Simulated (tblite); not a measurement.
**GeH$_{2}$F$_{2}$: geometry relaxation**

System: GeH$_{2}$F$_{2}$ (difluorogermane).
Method: GFN2-xTB geometry optimisation, gas phase (tblite 0.8.0).

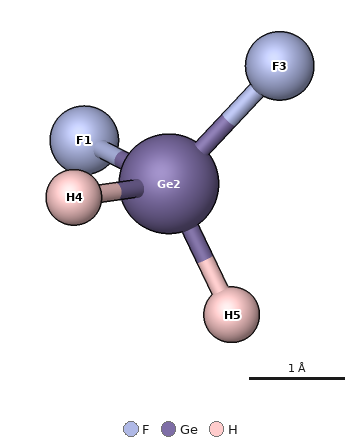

*The structure as given in the input (ball-and-stick view, seen at a tilt; atoms are numbered from 1 in the order of the input). Sticks mark near contacts.*

Bond lengths as drawn: F–Ge 1.71 to 1.76 Å and Ge–H 1.54 to 1.55 Å.

**Summary**

```csv
quantity,value
outcome,converged
total energy,−340.0140 eV
hardware,"1 CPU thread, shared host"
peak memory,0.19 GiB
```

**The input**
```
{"job": {"kind": "relax", "xc": "GFN2-xTB", "basis": "xTB"}, "charge": 0, "multiplicity": 1}
F     -1.320800     1.084600    -0.031300
Ge    -0.009700    -0.020200    -0.039400
F      1.542700     0.817800    -0.081200
H     -0.055000    -0.824600     1.289500
H     -0.139900    -1.051900    -1.171900
```

The first line tells a small driver script what to run in tblite; the rest is the geometry in Å.

Command:
```bash
OMP_NUM_THREADS=1 python <driver script> task.json out
```

**The program's output**
```
step      E/eV     max force
  0    -339.80631    1.486
  1    -339.85155    1.007
  2    -339.92356    0.723
  3    -339.94324    0.640
  4    -340.00066    0.418
  5    -340.00571    0.264
  6    -340.01219    0.131
  7    -340.01290    0.100
  8    -340.01341    0.039
  9    -340.01348    0.029
 10    -340.01354    0.028
 11    -340.01363    0.045
 12    -340.01378    0.056
 13    -340.01390    0.043
 14    -340.01396    0.018
 15    -340.01396    0.007
```

**Trajectory as extended XYZ (Å, eV, eV/Å), 16 frames, from step=0 to step=15**
```
5
Properties=species:S:1:pos:R:3:forces:R:3 step=0 energy=-339.80631
F    -1.3208    1.0846   -0.0313    0.1480   0.1560  -0.1040
Ge   -0.0097   -0.0202   -0.0394    0.3650  -1.3350   0.5400
F     1.5427    0.8178   -0.0812   -0.6490  -0.1200  -0.0920
H    -0.0550   -0.8246    1.2895    0.0580   0.6380  -0.2410
H    -0.1399   -1.0519   -1.1719    0.0770   0.6600  -0.1020
5
Properties=species:S:1:pos:R:3:forces:R:3 step=1 energy=-339.85155
F    -1.3187    1.0868   -0.0328    0.3040  -0.0130  -0.0890
Ge   -0.0045   -0.0393   -0.0316    0.1750  -0.9170   0.3770
F     1.5334    0.8161   -0.0825   -0.6100  -0.1400  -0.0780
H    -0.0541   -0.8155    1.2860    0.0560   0.5060  -0.0650
H    -0.1388   -1.0424   -1.1734    0.0750   0.5640  -0.1450
5
Properties=species:S:1:pos:R:3:forces:R:3 step=2 energy=-339.92356
F    -1.3008    1.0872   -0.0384    0.5630  -0.3720  -0.0310
Ge    0.0077   -0.0993   -0.0071   -0.2260   0.3270  -0.3460
F     1.4952    0.8075   -0.0875   -0.4170  -0.1560  -0.0340
H    -0.0506   -0.7831    1.2808    0.0280  -0.0270   0.7220
H    -0.1341   -1.0066   -1.1821    0.0520   0.2280  -0.3110
5
Properties=species:S:1:pos:R:3:forces:R:3 step=3 energy=-339.94324
F    -1.2908    1.0827   -0.0398    0.4970  -0.3270  -0.0310
Ge    0.0072   -0.1056   -0.0076   -0.2480   0.2930  -0.2300
F     1.4833    0.8041   -0.0888   -0.3180  -0.1070  -0.0390
H    -0.0497   -0.7780    1.2896    0.0270  -0.0210   0.6390
H    -0.1327   -0.9975   -1.1877    0.0430   0.1620  -0.3390
5
Properties=species:S:1:pos:R:3:forces:R:3 step=4 energy=-340.00066
F    -1.2295    1.0546   -0.0482   -0.0460   0.0770  -0.0270
Ge   -0.0016   -0.1392   -0.0064   -0.2410  -0.1740   0.2940
F     1.4165    0.7862   -0.0973    0.2730   0.1930  -0.0540
H    -0.0440   -0.7487    1.3459    0.0130   0.0080   0.1360
H    -0.1243   -0.9472   -1.2283    0.0010  -0.1040  -0.3490
5
Properties=species:S:1:pos:R:3:forces:R:3 step=5 energy=-340.00571
F    -1.2272    1.0544   -0.0490   -0.0700   0.0860  -0.0190
Ge   -0.0052   -0.1432   -0.0025   -0.1360  -0.1430   0.1640
F     1.4169    0.7879   -0.0985    0.1940   0.1310  -0.0400
H    -0.0435   -0.7472    1.3505    0.0080  -0.0080   0.1530
H    -0.1238   -0.9461   -1.2349    0.0040  -0.0650  -0.2560
5
Properties=species:S:1:pos:R:3:forces:R:3 step=6 energy=-340.01219
F    -1.2214    1.0545   -0.0512   -0.1050   0.0780  -0.0010
Ge   -0.0135   -0.1557    0.0057    0.0810  -0.0490  -0.0740
F     1.4168    0.7920   -0.1018    0.0180  -0.0150  -0.0070
H    -0.0422   -0.7433    1.3669   -0.0020  -0.0240   0.1200
H    -0.1223   -0.9417   -1.2540    0.0080   0.0100  -0.0390
5
Properties=species:S:1:pos:R:3:forces:R:3 step=7 energy=-340.01290
F    -1.2225    1.0558   -0.0515   -0.0780   0.0450   0.0020
Ge   -0.0138   -0.1579    0.0059    0.0780  -0.0160  -0.0610
F     1.4176    0.7925   -0.1024   -0.0060  -0.0350  -0.0030
H    -0.0421   -0.7434    1.3710   -0.0020  -0.0110   0.0770
H    -0.1220   -0.9413   -1.2574    0.0080   0.0180  -0.0130
5
Properties=species:S:1:pos:R:3:forces:R:3 step=8 energy=-340.01341
F    -1.2245    1.0574   -0.0518   -0.0310  -0.0060   0.0030
Ge   -0.0126   -0.1600    0.0051    0.0280   0.0150  -0.0080
F     1.4179    0.7921   -0.1030   -0.0060  -0.0380  -0.0030
H    -0.0420   -0.7434    1.3760    0.0000   0.0100   0.0090
H    -0.1216   -0.9405   -1.2607    0.0090   0.0180  -0.0010
5
Properties=species:S:1:pos:R:3:forces:R:3 step=9 energy=-340.01348
F    -1.2254    1.0576   -0.0517   -0.0180  -0.0170   0.0030
Ge   -0.0118   -0.1600    0.0048    0.0020   0.0140   0.0080
F     1.4178    0.7913   -0.1031    0.0070  -0.0280  -0.0050
H    -0.0420   -0.7432    1.3767    0.0010   0.0140  -0.0030
H    -0.1214   -0.9400   -1.2611    0.0090   0.0160  -0.0030
5
Properties=species:S:1:pos:R:3:forces:R:3 step=10 energy=-340.01354
F    -1.2264    1.0573   -0.0516   -0.0090  -0.0220   0.0030
Ge   -0.0112   -0.1597    0.0047   -0.0220   0.0080   0.0150
F     1.4178    0.7901   -0.1033    0.0210  -0.0160  -0.0060
H    -0.0420   -0.7427    1.3771    0.0010   0.0160  -0.0090
H    -0.1210   -0.9393   -1.2613    0.0080   0.0150  -0.0030
5
Properties=species:S:1:pos:R:3:forces:R:3 step=11 energy=-340.01363
F    -1.2282    1.0566   -0.0515   -0.0010  -0.0240   0.0030
Ge   -0.0108   -0.1592    0.0049   -0.0420  -0.0030   0.0150
F     1.4185    0.7881   -0.1037    0.0340  -0.0020  -0.0060
H    -0.0419   -0.7418    1.3776    0.0010   0.0160  -0.0120
H    -0.1204   -0.9380   -1.2617    0.0070   0.0140  -0.0010
5
Properties=species:S:1:pos:R:3:forces:R:3 step=12 energy=-340.01378
F    -1.2313    1.0548   -0.0511    0.0070  -0.0210   0.0040
Ge   -0.0108   -0.1584    0.0054   -0.0530  -0.0160   0.0060
F     1.4202    0.7846   -0.1045    0.0400   0.0130  -0.0040
H    -0.0418   -0.7398    1.3784    0.0010   0.0130  -0.0100
H    -0.1190   -0.9354   -1.2626    0.0050   0.0110   0.0040
5
Properties=species:S:1:pos:R:3:forces:R:3 step=13 energy=-340.01390
F    -1.2344    1.0526   -0.0506    0.0090  -0.0120   0.0040
Ge   -0.0118   -0.1580    0.0060   -0.0380  -0.0190  -0.0050
F     1.4227    0.7811   -0.1053    0.0290   0.0160  -0.0010
H    -0.0416   -0.7375    1.3791   -0.0010   0.0080  -0.0050
H    -0.1176   -0.9326   -1.2635    0.0010   0.0070   0.0070
5
Properties=species:S:1:pos:R:3:forces:R:3 step=14 energy=-340.01396
F    -1.2357    1.0514   -0.0504    0.0040  -0.0040   0.0030
Ge   -0.0128   -0.1581    0.0062   -0.0110  -0.0110  -0.0090
F     1.4242    0.7798   -0.1058    0.0110   0.0090   0.0020
H    -0.0416   -0.7363    1.3795   -0.0020   0.0050   0.0000
H    -0.1169   -0.9311   -1.2639   -0.0020   0.0020   0.0040
5
Properties=species:S:1:pos:R:3:forces:R:3 step=15 energy=-340.01396
F    -1.2355    1.0513   -0.0503    0.0010  -0.0020   0.0030
Ge   -0.0132   -0.1584    0.0061    0.0020  -0.0040  -0.0060
F     1.4244    0.7800   -0.1058    0.0020   0.0030   0.0020
H    -0.0416   -0.7362    1.3795   -0.0020   0.0040   0.0000
H    -0.1169   -0.9310   -1.2639   -0.0020  -0.0010   0.0000
```

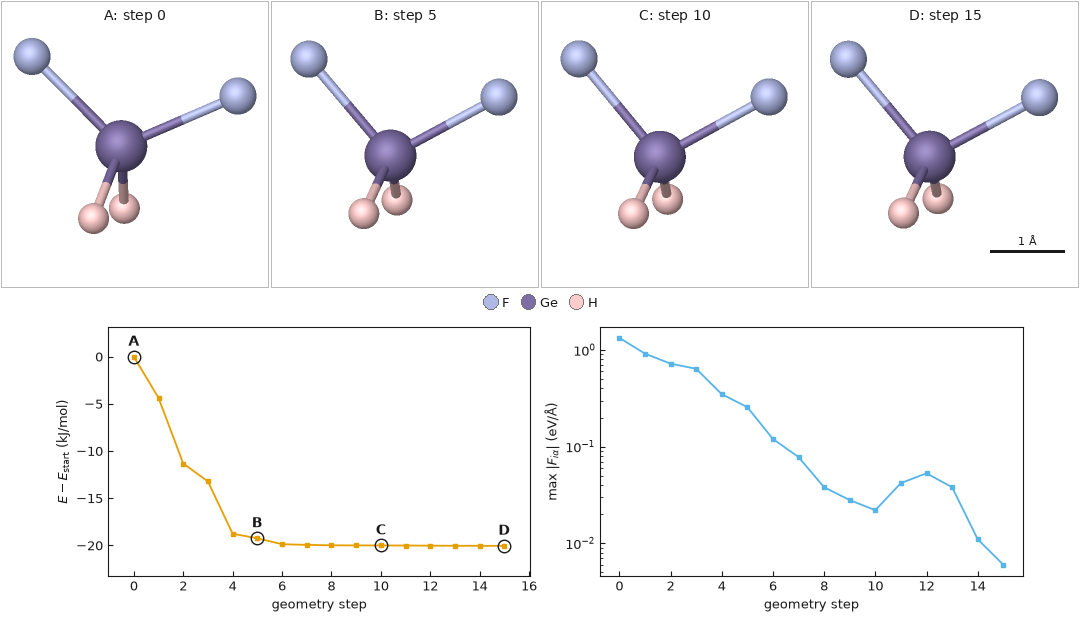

*Frames of the relaxation (ball-and-stick view, seen at a tilt) above the curves, on which the letters mark them (steps are counted from 0).*

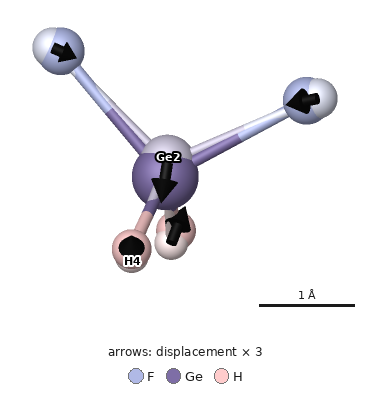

*Start (faint) and end (solid) with the displacements as black arrows, magnified 3 times (ball-and-stick view, seen at a tilt). The two geometries are laid on each other by the best rigid fit.*

The energy falls by 20.0 kJ/mol in 15 geometry steps. The largest force component goes from 1.3 to 0.006 eV/Å. The largest move after the best rigid fit is that of H5, 0.15 Å. By element the largest moves are H 0.15 Å, Ge 0.15 Å, F 0.13 Å. Among the contacts that change: Ge2–H4 1.554 → 1.490 Å, Ge2–H5 1.538 → 1.490 Å, Ge2–F3 1.765 → 1.720 Å, F1–Ge2 1.715 → 1.721 Å. Among the angles that change: H4–Ge2–H5 106.3° → 125.7°, F1–Ge2–F3 111.5° → 102.0°, F1–Ge2–H5 111.8° → 106.7°. (Atoms are counted from 1 in the order of the input.)

The GFN2-xTB geometry optimisation behind this (5 atoms in its input) took 0.05 s (wall time) on one thread of Arm Neoverse V1. The machine was shared with other jobs, which can slow a run.
